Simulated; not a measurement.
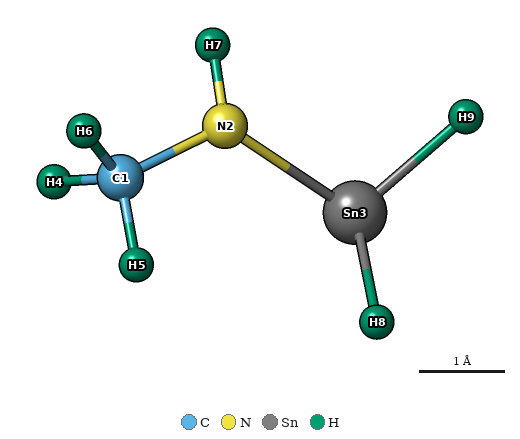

*The structure as given in the input (ball-and-stick view, seen at a tilt; atoms are numbered from 1 in the order of the input). Sticks mark near contacts.*

# Single-point calculation of CH6NSn

CH6NSn, multiplicity 2, computed with r2SCAN/def2-SVP, UKS, core potentials def2-SVP.

The geometry was optimised with r2SCAN/def2-SVP.

## Log
```
Functional definition: r2SCAN
  name "r2SCAN"
  parameter k0 = 0.174
  parameter k1 = 0.065
  parameter a1 = 4.9479
  exchange = r2scan_x(k0 = k0, k1 = k1, a1 = a1)
  correlation = r2scan_c
969 factors; their error is unknown
mean field evaluation 1: about -8444.8641 eV, gradient 4.2e1 eV
mean field evaluation 2: about -8386.5570 eV, gradient 9.7e1 eV
mean field evaluation 4: about -8453.0427 eV, gradient 9.1e0 eV
mean field evaluation 8: about -8453.4246 eV, gradient 2.3e-1 eV
mean field evaluation 16: about -8453.3924 eV, gradient 3.2e-4 eV
mean field -8453.39244835 eV, -310.6564425617 hartree, gradient 3.6e-5 eV, S^2 0.756115; 0 other end points of the search recorded, 0 dependent functions left out
reference -8453.39246192 eV, -310.6564430604 hartree; 21, 20 occupied and 63, 64 virtual orbitals, 969 factors
Total energy: -8453.39246192 eV, -310.6564430604 hartree
```

The run was set up as follows.

## Input file
```yaml
basis:
  gaussian:
    orbitals: def2-SVP
crystal:
  periodic: [false, false, false]
  atoms:
    - {symbol: C, position_ang: [-1.081249, 0.734432, -0.902223]}
    - {symbol: N, position_ang: [0.203753, 0.154492, -0.585575]}
    - {symbol: Sn, position_ang: [0.634577, -0.807986, 1.202062]}
    - {symbol: H, position_ang: [-1.808306, 0.022602, -1.342775]}
    - {symbol: H, position_ang: [-1.540158, 1.156941, 0.005855]}
    - {symbol: H, position_ang: [-0.965944, 1.565128, -1.623933]}
    - {symbol: H, position_ang: [0.650743, -0.248891, -1.409720]}
    - {symbol: H, position_ang: [0.159616, 0.426057, 2.340922]}
    - {symbol: H, position_ang: [2.378568, -0.814875, 1.148387]}
total_charge: 0
magnetization:
  spin_polarized: true
  initial_magnetization: 1
hamiltonian:
  xc: {name: r2SCAN}
```

Run as:
```bash
dft run input.yaml --threads 1 --pin off --max-ram 3480MiB --events-out events.jsonl --progress --plain --runs-dir runs
```

## Key numbers

```csv
quantity,value
outcome,converged
total energy,−310.656443 hartree
basis functions,84
⟨S²⟩,0.756
SCF solution under orbital rotations,stable
hardware,"1 thread of Arm Neoverse V1, 24 GiB of memory available, shared host"
wall time,7.5 s
peak memory,0.17 GiB
```
